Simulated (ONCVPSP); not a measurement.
**An ONCV potential for nitrogen, from input to tests**

Task: generate the file, and judge it by its errors in other configurations, its logarithmic derivatives, its ghosts and its cutoff.

Method: ONCVPSP 4.0.1, PBEsol, scalar-relativistic.

### Step 1. The design

Typed settings, in words:

```
element                 : nitrogen (N, Z = 7)
type                    : optimised norm-conserving Vanderbilt (ONCV)
frozen core             : [He]
valence charge          : 5
reference configuration : 2s2 2p3
partial waves           : 2s: rc 0.85 bohr, ncon 3, nbas 7, qcut 6.8 1/bohr, local; 2p: rc 1.75 bohr, ncon 4, nbas 7, qcut 7.8 1/bohr, 3 projectors, debl 1.4 Ha; d scattering state at 0.29 Ha: rc 1.75 bohr, ncon 4, nbas 8, qcut 5.3 1/bohr, 1 projector
local potential         : the s channel
core correction         : Teter function, fcfact 3.5, rcfact 1.4
```

An earlier all-electron run gives the scale for the radii.

All-electron outer shells of the reference configuration (PBEsol, scalar-relativistic, ld1.x):

| shell | level (eV) | outermost node (bohr) | outermost maximum (bohr) |
| --- | --- | --- | --- |
| 1s | -383.09 | – | 0.15 |
| 2s | -18.46 | 0.32 | 1.02 |
| 2p | -7.04 | – | 0.98 |

### Step 2. Generating the potential

The input, N.dat:

```
# ATOM AND REFERENCE CONFIGURATION
# atsym  z   nc   nv     iexc    psfile
  N 7.00    1    2  -116133      upf
#
#   n    l    f
    1    0    2.00
    2    0    2.00
    2    1    3.00
#
# PSEUDOPOTENTIAL AND OPTIMIZATION
# lmax
    2
#
#   l,   rc,      ep,       ncon, nbas, qcut
    0    0.85    0.00    3    7    6.80
    1    1.75    0.00    4    7    7.80
    2    1.75    0.29    4    8    5.30
#
# LOCAL POTENTIAL
# lloc, lpopt,  rc(5),   dvloc0
    0    5    0.85    0.00
#
# VANDERBILT-KLEINMAN-BYLANDER PROJECTORs
# l, nproj, debl
    0    0    3.00
    1    3    1.40
    2    1    1.30
#
# MODEL CORE CHARGE
# icmod, fcfact, rcfact
    3    3.50    1.40
#
# LOG DERIVATIVE ANALYSIS
# epsh1, epsh2, depsh
   -2.00    5.00    0.02
#
# OUTPUT GRID
# rlmax, drl
    6.00    0.01
#
# TEST CONFIGURATIONS
# ncnf
    4
# nvcnf
#   n    l    f
    2
    2    0    2.00
    2    1    2.00
#
    2
    2    0    2.00
    2    1    1.00
#
    2
    2    0    2.00
    2    1    0.00
#
    2
    2    0    2.00
    2    1    2.50
#
```

On the command line:

```sh
$ oncvpsp.x < N.dat > N.out
```

The output, N.out (without the consistency checks and plot data):

```text
ONCVPSP  (Optimized Norm-Conservinng Vanderbilt PSeudopotential)
scalar-relativistic version 4.0.1

#   n    l    f        energy (Ha)
    1    0    2.00    -1.4078261E+01
    2    0    2.00    -6.7823740E-01
    2    1    3.00    -2.5857614E-01

Reference configufation results
  iterations    23
  all-electron total energy (Ha)   -5.42417131D+01

Begin loop to  construct optimized pseudo wave functions
and semi-local pseudopoentials for all angular momenta

Calculating optimized projector #   1

 for l=   0

    Fraction of norm inside rc  0.213940
    Optimizing pswf for qcut=   6.82 a_B^-1,  ecut=  23.28 Ha
    Residual kinetic energy error=  2.68D-03 Ha

    Energy error per electron        Cutoff
         Ha          eV             Ha
         0.01000     0.27211       17.56
         0.00100     0.02721       42.74
         0.00010     0.00272      172.35
         0.00001     0.00027      276.27

   Wellstate for l =  1  n =  4
     eigenvalue =   1.1414
     asymptotic potential =   1.6414
     half-point radius =  4.8667

   Wellstate for l =  1  n =  4
     eigenvalue =   2.5414
     asymptotic potential =   3.0414
     half-point radius =  3.1386

Calculating optimized projector #   1

 for l=   1

    Fraction of norm inside rc  0.705203
    Optimizing pswf for qcut=   7.81 a_B^-1,  ecut=  30.48 Ha
    Residual kinetic energy error=  1.19D-06 Ha

    Energy error per electron        Cutoff
         Ha          eV             Ha
         0.01000     0.27211       15.70
         0.00100     0.02721       20.75
         0.00010     0.00272       24.69
         0.00001     0.00027       27.71

Calculating optimized projector #   2

 for l=   1

    Fraction of norm inside rc  0.101515
    Optimizing pswf for qcut=   7.81 a_B^-1,  ecut=  30.48 Ha
    Residual kinetic energy error=  6.65D-06 Ha

    Energy error per electron        Cutoff
         Ha          eV             Ha
         0.01000     0.27211       15.64
         0.00100     0.02721       21.53
         0.00010     0.00272       25.99
         0.00001     0.00027       30.15

Calculating optimized projector #   3

 for l=   1

    Fraction of norm inside rc  0.204881
    Optimizing pswf for qcut=   7.81 a_B^-1,  ecut=  30.48 Ha
    Residual kinetic energy error=  7.08D-05 Ha

    Energy error per electron        Cutoff
         Ha          eV             Ha
         0.01000     0.27211       19.77
         0.00100     0.02721       25.33
         0.00010     0.00272       29.89
         0.00001     0.00027       42.84

   Wellstate for l =  2  n =  3
     eigenvalue =   0.2900
     asymptotic potential =   0.7900
     half-point radius =  7.2113

Calculating optimized projector #   1

 for l=   2

    Fraction of norm inside rc  0.016199
    Optimizing pswf for qcut=   5.31 a_B^-1,  ecut=  14.09 Ha
    Residual kinetic energy error=  5.42D-06 Ha

    Energy error per electron        Cutoff
         Ha          eV             Ha
         0.01000     0.27211        1.26
         0.00100     0.02721        4.21
         0.00010     0.00272        8.72
         0.00001     0.00027       12.99

Construct Vanderbilt / Kleinmman-Bylander projectors

B matrix Hermiticity error, ll=   1
   1   2   -4.2463E-05
   1   3   -7.7553E-05
   2   3   -4.0639E-05

  Orthonormal projector coefficients -8.0102E+00 -1.9281E+00 -7.0606E-01

Model core correction analysis
  based on d2Exc/dn_idn_j

d2excae - all-electron derivatives

   -5.137054D-02   -4.431675D-02
   -4.431933D-02   -4.249238D-02

d2excps - pseudofunction derivatives with no core correction

   -5.107931D-02   -4.647117D-02
   -4.647271D-02   -4.399330D-02

rms 2nd derivative error    1.704122E-03

rmatch, rhocmatch    0.4663    5.1172

Teter function model core charge with specified parameters

d2excps - pseudofunction derivatives with core correction

   -4.978396D-02   -4.551949D-02
   -4.552084D-02   -4.307610D-02

rms 2nd derivative error    1.198766E-03

Pseudoatom total energy   -9.574755

Diagnostic tests using Vanderbilt-Kleinman-Bylander pseudopotentials
  1 or more projectors used as specified by nproj input data

   l    rcore       rmatch      e in        delta e   norm test  slope test

   0   0.8532584   0.8791652  -0.6782374   0.0000286   1.0000270   0.9998247

   1   1.7596904   1.8131184  -0.2585761  -0.0000018   1.0000321   1.0000384
   1   1.7596904   1.8131184   1.1414239   0.0000066   1.0000896   1.0000896
   1   1.7596904   1.8131184   2.5414239   0.0000286   1.0001283   1.0001283

   2   1.7596904   1.8131184   0.2900000   0.0000056   1.0000009   1.0000009

 Testing for bound ghosts
   n   l    E NL Schr. Eq   E Basis Diag.   E Cutoff

   2   1       -0.258578       -0.255679     97.58

 Testing for highly-localized positive-energy ghosts
       l    <radius>/rc     E Basis Diag.   E Cutoff

Test configuration 0

   n   l     f        eae           eps        diff
   1   0  2.0000  -14.07826094
   2   0  2.0000   -0.67823740   -0.67820881    2.86D-05
   2   1  3.0000   -0.25857614   -0.25857797   -1.83D-06

    Total energies and differences
      AE_ref= -5.42417131D+01  AE_tst= -5.42417131D+01  dif=  0.00D+00
      PS_ref= -9.57475488D+00  PS_tst= -9.57475488D+00  dif= -2.13D-14
      PSP excitation error=  2.13D-14

Test configuration 1

   n   l     f        eae           eps        diff
   1   0  2.0000  -14.70031204
   2   0  2.0000   -1.18720198   -1.18641889    7.83D-04
   2   1  2.0000   -0.75697434   -0.75391176    3.06D-03

    Total energies and differences
      AE_ref= -5.42417131D+01  AE_tst= -5.37448299D+01  dif=  4.97D-01
      PS_ref= -9.57475488D+00  PS_tst= -9.07893019D+00  dif=  4.96D-01
      PSP excitation error=  1.06D-03

Test configuration 2

   n   l     f        eae           eps        diff
   1   0  2.0000  -15.51414266
   2   0  2.0000   -1.79931263   -1.79337772    5.93D-03
   2   1  1.0000   -1.37310305   -1.35849545    1.46D-02

    Total energies and differences
      AE_ref= -5.42417131D+01  AE_tst= -5.26887532D+01  dif=  1.55D+00
      PS_ref= -9.57475488D+00  PS_tst= -8.03068118D+00  dif=  1.54D+00
      PSP excitation error=  8.89D-03

Test configuration 3

   n   l     f        eae           eps        diff
   1   0  2.0000  -16.50284249
   2   0  2.0000   -2.49361961   -2.47320476    2.04D-02

    Total energies and differences
      AE_ref= -5.42417131D+01  AE_tst= -5.09657752D+01  dif=  3.28D+00
      PS_ref= -9.57475488D+00  PS_tst= -6.33433125D+00  dif=  3.24D+00
      PSP excitation error=  3.55D-02

Test configuration 4

   n   l     f        eae           eps        diff
   1   0  2.0000  -14.36376756
   2   0  2.0000   -0.91801631   -0.91792669    8.96D-05
   2   1  2.5000   -0.49148494   -0.49063531    8.50D-04

    Total energies and differences
      AE_ref= -5.42417131D+01  AE_tst= -5.40556603D+01  dif=  1.86D-01
      PS_ref= -9.57475488D+00  PS_tst= -9.38886364D+00  dif=  1.86D-01
      PSP excitation error=  1.62D-04
```

It took 2.5 s on 1 thread of Intel Xeon Platinum 8488C, shared host.

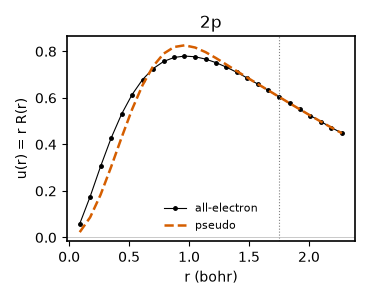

All-electron and pseudo partial waves (2p), with the matching radii dotted. The curves join 26 sampled radii.

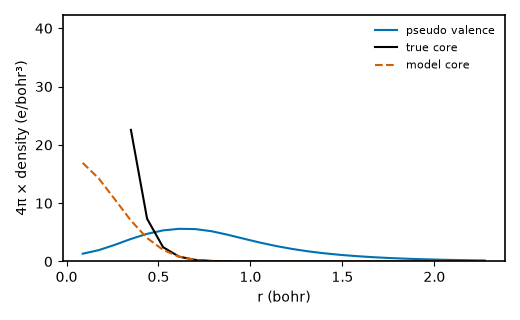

Valence density, true core and model core. The true core is left out near the nucleus, where the program caps it.

### Step 3. Transferability, from the output's test configurations

The tests as a table, with energies relative to 2s2 2p3.

| valence configuration | charge | ΔE all-electron (eV) | error AE − PS (meV) |
| --- | --- | --- | --- |
| 2s2 2p2 | +1 | 13.521 | +29 |
| 2s2 2p1 | +2 | 42.258 | +242 |
| 2s2 2p0 | +3 | 89.142 | +966 |
| 2s2 2p2.5 | +0.5 | 5.063 | +4.4 |

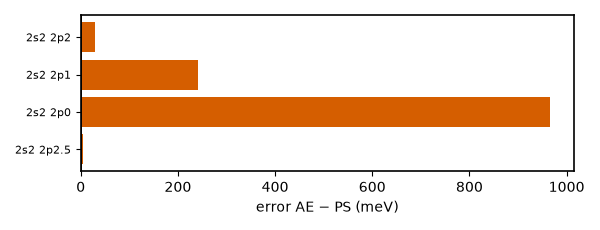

Error of the potential in each test configuration.

### Step 4. Scattering by logarithmic derivatives

Taken from the files of the generation run. The phase is arctan(r·R′/R) of the radial function R, unwrapped, with energies in Ha. A pole is an energy at which the radial function vanishes at the test radius. The pseudo phase is shifted by a multiple of π to meet the all-electron one at the reference energy. Levels narrower than the energy grid can be missing from the poles. The last column is the largest difference on the grid between −0.5 and +0.5 Ha.

| channel | radius (bohr) | reference (Ha) | poles AE | poles PS | window around the reference with phases within 0.05 rad (Ha) | largest difference near zero (rad) |
| --- | --- | --- | --- | --- | --- | --- |
| s | 0.86 | -0.68 | none | none | the whole range | 0.003 |
| p | 1.78 | -0.26 | 0.31 | 0.31 | the whole range | 0.000 |
| d | 1.78 | 0.29 | 3.39 | 3.47 | below 4.7 | 0.000 |

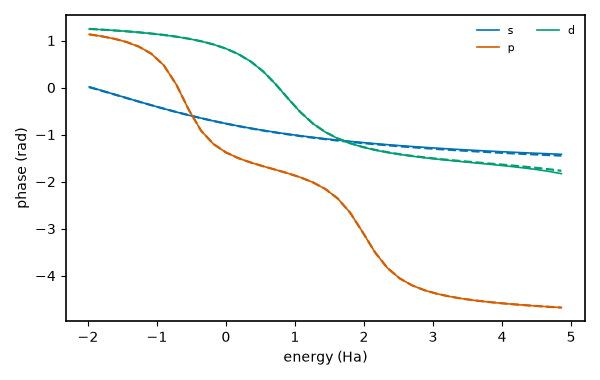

All-electron (solid) and pseudo (dashed) phases against energy.

### Step 5. Convergence and ghost test

Read off the output, the cutoffs (Ha) at which the residual kinetic energy of the hardest occupied pseudo-wave falls to 1 and 0.1 mHa per electron: 43 Ha and 172 Ha.

The program's own ghost test: no bound ghost flagged; no localised positive-energy state flagged.

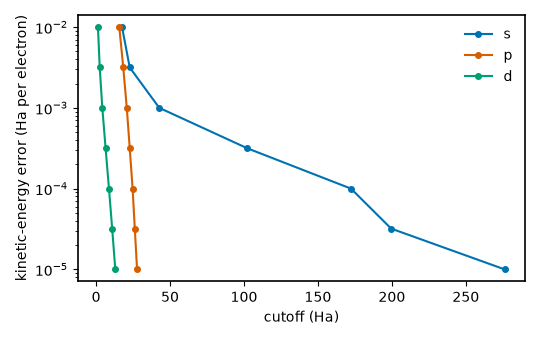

Convergence profile of the first projector's wave in each channel.

### Step 6. Results

```
                                                quantity                  value
  cutoffs for 1 and 0.1 mHa per electron, occupied waves       43 Ha and 172 Ha
                                            bound ghosts             none found
                                          GHOST(+) flags     none at low energy
                            largest test error (AE − PS)  +966 meV, for 2s2 2p0
largest phase difference near zero energy, channels read              0.003 rad
 rms error of d²Exc/dn², without and with the model core      1.70 and 1.20 mHa
```

In words: The worst unpolarised test, 2s2 2p0, is off by 966 meV on 89.1 eV; by total energies transferability rates as poor. That test lies far up in energy; among those under 40 eV, nearer to bonding, the largest error is 29 meV. It counts as hard, with 43 Ha needed at the looser tolerance. The tighter tolerance needs 172 Ha, and converged work needs a cutoff nearer that. At the looser tolerance the 2s wave is the slowest; 2p needs 21 Ha. The program's ghost test flags no bound state. Near zero energy the phases of the channels with partial waves agree within 0.003 rad. These are tests on the free atom; a crystal test is still owed.
